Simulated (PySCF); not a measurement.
PI (triplet)

```yaml
atoms:
  - { symbol: P, position_ang: [0.0000, 0.0000, -1.9163] }
  - { symbol: I, position_ang: [0.0000, 0.0000, 0.4677] }
```

Core potentials replace the inner electrons of I.

Computed with PBE0/cc-pVTZ(-PP), non-relativistic Hamiltonian with scalar-relativistic core potentials where named, at a bond length of 2.384 Å (PySCF).

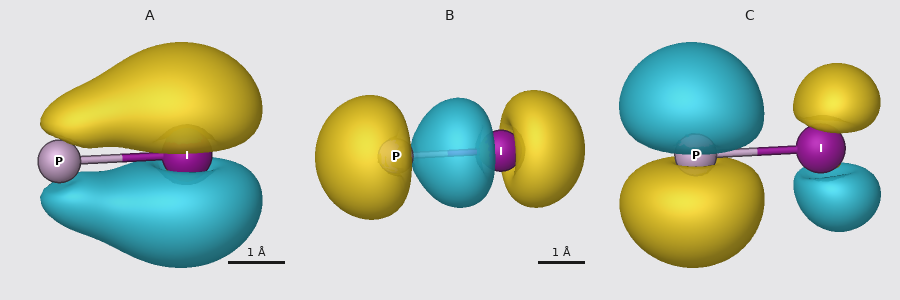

Figure 1. Three frontier β-spin orbitals, each drawn at the value that holds 80 % of its norm (yellow and cyan are the two phases), in no order; of a degenerate pair one member is drawn.

**Name the orbitals and rank them from lowest to highest energy.**

Orbital B: σ, occupied in this spin, −9.18 eV; shared between the atoms (P 55 %, I 45 %).
Orbital A: π, occupied in this spin, −8.37 eV; mainly on I (90 %).
Orbital C: π, empty in this spin, −2.99 eV; mainly on P (85 %).

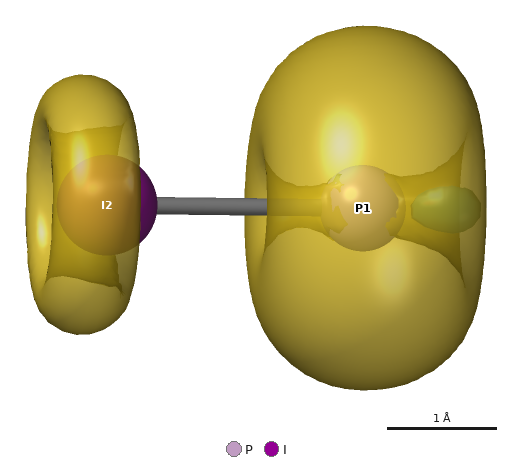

Figure 2. Isosurfaces of the spin density (α minus β) at +0.03 (yellow) and −0.03 e/Å³ (cyan), seen from one side.

**Which atoms carry the spin?**

The unpaired spin (2 electrons) lies mostly on P1 (about 1.7) and I2 (about 0.3), in electrons by Hirshfeld's partition.

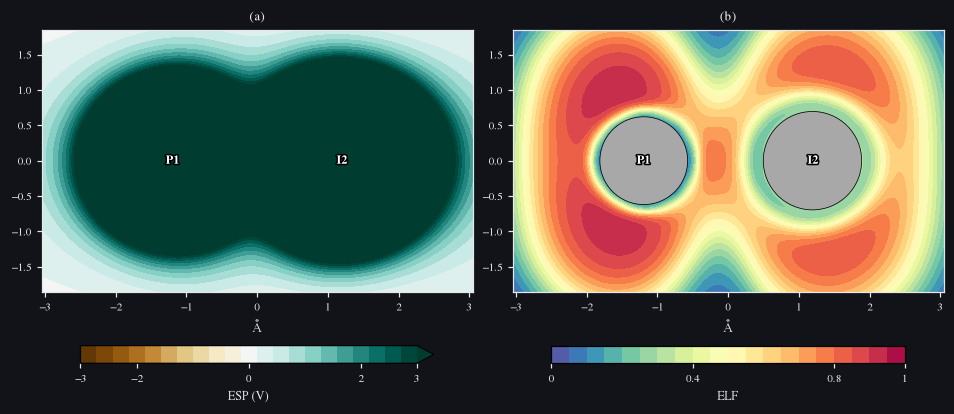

Figure 3. (a) molecular electrostatic potential; (b) electron localisation function on a plane that holds the molecular axis. Grey discs cover the atomic cores in the ELF map.

**Read the bonding off the picture.**

- The section cuts through P and I sites.
- P–I (2.38 Å): the ELF peaks at about 0.80 between the atoms, as expected for localised, covalent bonding.
- The ELF also peaks beside I2 and P1, away from the bonds: non-bonding electrons, paired or unpaired.
- The potential has no marked negative region in this plane.
